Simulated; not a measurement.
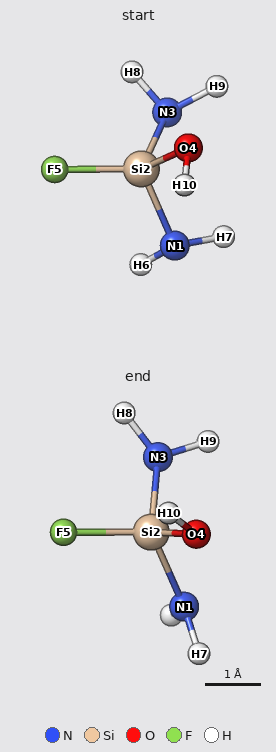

The structure of SiN2H5OF (coarse preliminary run) before (top) and after (bottom) a relaxation, at one scale.

The picture is a ball-and-stick view, seen from a free direction.

The start comes from a force field.

Method: RKS PBE-D4/def2-SVP.

Input
```yaml
crystal:
  periodic: [false, false, false]
  atoms:
    - {symbol: N, position_ang: [-0.244400, 1.374400, -0.323500]}
    - {symbol: Si, position_ang: [-0.024200, -0.216100, -0.403700]}
    - {symbol: N, position_ang: [-0.568600, -0.694800, 1.083600]}
    - {symbol: O, position_ang: [1.655300, -0.449900, -0.478700]}
    - {symbol: F, position_ang: [-0.824800, -0.922300, -1.579800]}
    - {symbol: H, position_ang: [-1.296800, 1.563100, -0.426900]}
    - {symbol: H, position_ang: [-0.062000, 1.701600, 0.623000]}
    - {symbol: H, position_ang: [-0.864400, -1.621400, 0.989100]}
    - {symbol: H, position_ang: [0.303400, -0.788200, 1.708300]}
    - {symbol: H, position_ang: [2.009600, 0.002400, -1.188600]}
basis:
  gaussian: {orbitals: def2-SVP}
hamiltonian: {xc: pbe, dispersion: d4}
relax: {f_tol: 0.03, max_steps: 200}
```

Describe what moved and what it gained.

Over 20 accepted moves (23 points after the start) the energy falls by 1.411 eV. The largest force component goes from 5.4 to 0.023 eV/Å. The line search rejected the trial steps at points 7, 16, 22 of the run, counted from 0. The largest move after the best rigid fit is that of H7, 1.27 Å. Largest moves by element: H 1.27 Å, O 0.48 Å, N 0.38 Å, F 0.26 Å, Si 0.18 Å. Near-neighbour distances that change, for instance: N1–Si2 1.608 → 1.706 Å, Si2–N3 1.655 → 1.721 Å, Si2–F5 1.588 → 1.648 Å, O4–H10 0.913 → 0.972 Å. Bond angles that change, for instance: Si2–N3–H9 106.3° → 120.0°, Si2–N1–H6 107.6° → 121.0°, Si2–N3–H8 106.7° → 119.9°. Among other motions, groups turn about Si2–O4 by about 100°.

Run time: a run of the calculation behind this (10 atoms in its input) took 25 s of wall time on 4 threads of Arm Neoverse V1. The command was `dft run in.yaml --threads 4 --pin off --events-out ev --progress --plain --max-ram 10444MiB`. The host was shared, and the program was a development build.
